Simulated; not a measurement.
System: Zn₄CO₅ (slab).

```
Zn O C
1.0
     6.54147    0.00000    0.00000
    -3.27074    5.66508    0.00000
     0.00000    0.00000   18.35000
Zn O C
4 5 1
Direct
  0.16667 0.33333 0.21798
  0.16667 0.83333 0.21798
  0.66667 0.33333 0.21798
  0.66667 0.83333 0.21798
  0.33333 0.16667 0.21798
  0.33333 0.66667 0.21798
  0.83333 0.16667 0.21798
  0.83333 0.66667 0.21798
  0.33333 0.41667 0.36512
  0.33333 0.41667 0.42779
```

Not relaxed (largest force 1.7 eV/Å).

Method: DFT PBE+D3(BJ), scalar-relativistic, plane waves, PAW.

What will maps of the valence pseudo-density and electron localisation function show?

C–O (1.15 Å): ρ is about 4 e/Å³ halfway; the ELF peaks at about 0.85 between the atoms (inside overlapping PAW spheres, so only a guide): a multiple bond.

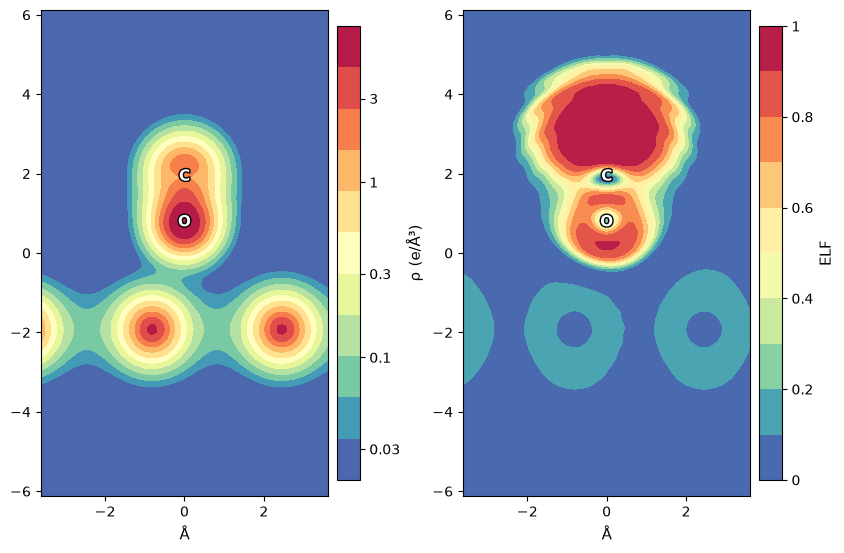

Computed valence pseudo-density and electron localisation function on the (010) plane of the calculation cell, a cut from vacuum to vacuum, in this order. Atoms just off the plane (Zn, 0.5 Å away) can leave unmarked features too.

The density is the valence pseudo-density of a PAW calculation; it isn't the true density close to the nuclei.

Cost: the PBE+D3(BJ) single point behind this (10 atoms in its input) took 16 s (wall time) on one thread of AMD EPYC 9R45 (Zen 5), with a peak memory of 0.87 GiB. Launch command: `dft run input.yaml --threads 1 --pin off --max-ram 3072MiB --backend cpu --events-out ev --progress --plain --runs-dir out`. The host was shared with other jobs. The program was a development build.
